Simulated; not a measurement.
**KSn: one candidate of a structure search**

The task: take a trial cell of KSn to zero force and stress.

Computed with an electronic-structure code (DFT PBE, scalar-relativistic, plane waves, PAW, unless a step's input says otherwise).

## 1. The structure to begin with

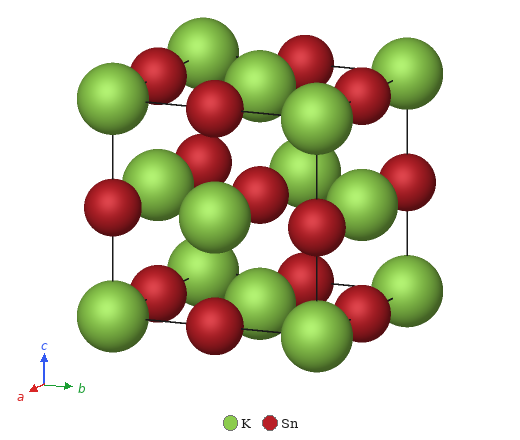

The starting structure, seen slightly off an axis (potassium green, tin red). Atoms on the faces are drawn again on the opposite ones. The cell drawn here is the conventional one.

As a file:

```
K Sn
1.0
     0.00000    2.96379    2.96379
     2.96379    0.00000    2.96379
     2.96379    2.96379    0.00000
K Sn
1 1
Direct
  0.00000 0.00000 0.00000
  0.50000 0.50000 0.50000
```

The cell is invented: species swapped into a database cell of CeN (Fm-3m, No. 225), with K on the Ce sites and Sn on the N sites. Its size is a rough estimate.

## 2. A first look at the guess

File input.yaml:

```yaml
crystal:
  lattice:
    - [0.0, 2.96379168, 2.96379168]
    - [2.96379168, 0.0, 2.96379168]
    - [2.96379168, 2.96379168, 0.0]
  atoms:
    - { symbol: K, position: [0.0, 0.0, 0.0] }
    - { symbol: Sn, position: [0.5, 0.5, 0.5] }
basis:
  ecutwfc: 420
kpoints:
  mp_grid: { grid: [6, 6, 6] }
hamiltonian:
  xc: pbe
scf:
  occupations: { method: gaussian, width: 0.1 }
  lower_state_search: "off"
output:
  forces: true
  stress: true
  eigenvalues: true
```

On the command line:

```
$ dft run input.yaml --threads 1 --pin off --max-ram 2560MiB --backend cpu --events-out ev --progress --plain --runs-dir out
```

The program printed, cut to the lines that bear on the results:

```text
[...]
SCF converged after 7 iterations
Free energy (F): -7559.558454 eV
[...]
E sigma→0 (E₀):  -7559.548335 eV
Entropy (-TS):   -0.020238 eV (-10.119 meV/atom)
Fermi energy:    9.218501 eV
[...]
--- Forces (eV/Å), atoms counted from 1 ---
  atom   1  K     -0.00000000     0.00000000    -0.00000000
  atom   2  Sn     0.00000000    -0.00000000    -0.00000000
[...]
--- Stress (GPa, compression-positive) ---
       20.139041       0.000000       0.000000
       -0.000000      20.139041       0.000000
        0.000000       0.000000      20.139041
  P = ⅓ Tr σ = 20.1390 GPa (201.390 kbar)
--- Band table (eV; the first three rows and the last of 16) ---
  k-point 0: bands = ["-21.0587", "-12.4300", "-12.4300", "-12.3908", "-12.3908", "-12.3908", "-4.6310", "-4.6310", "-4.6310", "0.8246", "12.0919", "12.0919", "12.0919", "13.3994", "13.3994", "13.3994"]
[...]
```

Run time: 1.1 s. Hardware: 1 thread of Arm Neoverse V1, shared host; peak memory 0.29 GiB.

From the probe: pressure 20.1 GPa, largest force 0.00 eV/Å, gap on this mesh none (metal). A guess like this is first relaxed loosely on the coarse mesh.

[end of part 1 of 3]
